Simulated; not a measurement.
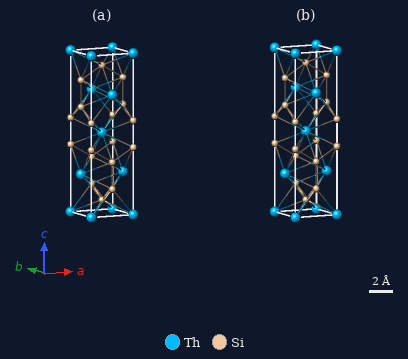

The structure of a crystal of ThSi₂ (built on the ThSi2 type) (coarse preliminary run) before (left) and after (right) a relaxation, at one scale.

Style: ball-and-stick. Shown: the conventional cell (2 times the calculation's cell), slightly off an axis. Lengths and directions refer to the drawn axes.

Case: volume 19.961 Å^3/atom.

Level of theory: DFT PBEsol, scalar-relativistic, plane waves, PAW. Set-up: plane-wave cutoff 420 eV; k-point mesh 6 × 6 × 6; occupations gaussian; smearing width 0.05 eV; no spin polarisation; cell relaxed at fixed volume; force threshold 0.01 eV/Å; at most 40 steps.

### What changed between the two?

After 4 accepted moves (6 points after the start) the energy has fallen by 0.5 meV per atom. Largest force component: 0.019 eV/Å at the start, 0.0065 eV/Å at the end. Pressure: 0.00 GPa at the start and 0.01 GPa at the end. The line search rejected the trial step at point 2 of the run. At 1 point the geometry stayed and the basis and grid were re-selected for the new cell (energy shift of less than 0.05 meV per atom at most each time). The largest moves relative to the cell, 0.008 Å, are those of Si atoms. Th stays in place. The drawn cell changes at constant volume: a = b 4.095 → 4.062 Å (−0.8 %), c 14.286 → 14.520 Å (+1.6 %). Some distances before and after: Si–Th 3.141 → 3.166 Å, Si–Si 2.380 → 2.402 Å, Si–Th 3.130 → 3.113 Å, Si–Si 2.369 → 2.373 Å. The space group stays I4_1/amd (No. 141). Cost: 14 s on 4 threads of Arm Neoverse V2, with other jobs on the host, peak memory 0.49 GiB.
